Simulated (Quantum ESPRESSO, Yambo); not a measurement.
Two runs on LiBr (honeycomb monolayer).

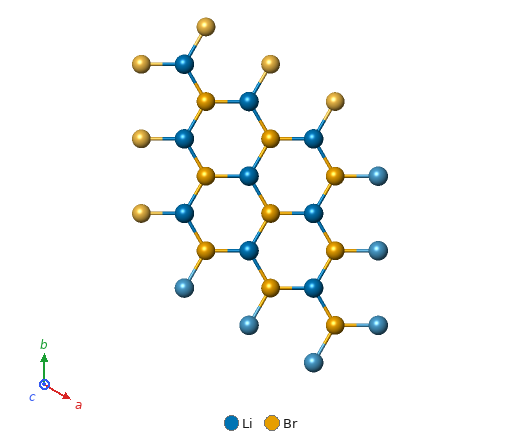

The structure (lithium blue, bromine orange). 3×3×1 cells are drawn. Some periodic images of atoms are drawn too.

The cell holds 2 atoms: 1 Li and 1 Br. Its edges and angles: a = 4.238 Å, b = 4.238 Å, c = 14.000 Å, α = 90.0°, β = 90.0°, γ = 120.0°. Vacuum lies along c.

```
Li Br
1.0
     4.23780    0.00000    0.00000
    -2.11890    3.67004    0.00000
     0.00000    0.00000   14.00000
Li Br
1 1
Direct
  0.33333 0.66667 0.49982
  0.66667 0.33333 0.50018
```

The structure was relaxed with PBE. The runs that relaxed it are not among those shown.

The first (Yambo, G0W0 on PBE, norm-conserving files, 6×6×1 mesh, 182 bands, screening to 142.9 eV, Godby-Needs plasmon pole) moved the gap on the mesh from 5.27 eV to 9.77 eV.

What gap does the second give (Yambo, G0W0 on PBE with spin-orbit coupling, norm-conserving files, 6×6×1 mesh, 364 bands, screening to 142.9 eV, Godby-Needs plasmon pole)?

9.66 eV, that is −0.11 eV from the first. Spin-orbit coupling splits the edge states.

In the G0W0 run levels were corrected at 2 k points alone, so a gap called «on the mesh» is the least over those, and an edge elsewhere would be missed.

Measured cost of this study's runs, whether or not they are used above (LiBr, 2 atoms, cutoff 76 Ry), all on 4 MPI ranks of Arm Neoverse V1, shared host:

| program | run | level | k-mesh | bands | wall time |
| --- | --- | --- | --- | --- | --- |
| Quantum ESPRESSO's pw.x | SCF | PBE | 9×9×1 | – | 15 s |
| Quantum ESPRESSO's pw.x | states at fixed density | PBE | 6×6×1 | 182 | 64 s |
| Quantum ESPRESSO's pw.x | SCF | PBE, spin-orbit | 9×9×1 | – | 68 s |
| Quantum ESPRESSO's pw.x | states at fixed density | PBE, spin-orbit | 6×6×1 | 364 | 6.5 min |

Each time is that of one step. Some steps read the files of earlier runs, which need not all be listed here.

[Paths, hosts, dates, memory and timing lines, banners, echoed tables and standing remarks are left out of the program output.]

[Logs are printed without paths, hosts, clocks, repeated set-up lines and the standing remarks that a program may print on its own settings, such as how far it seeks lower states.]

[Runs of the session that timed out or met a known fault of the program may be left out.]

[Hosts, paths, dates, database ids (printed as entryN), source tags and the programs' standing remarks are cut or masked in the printed files.]

[This study's Quantum ESPRESSO runs used version 7.5.]
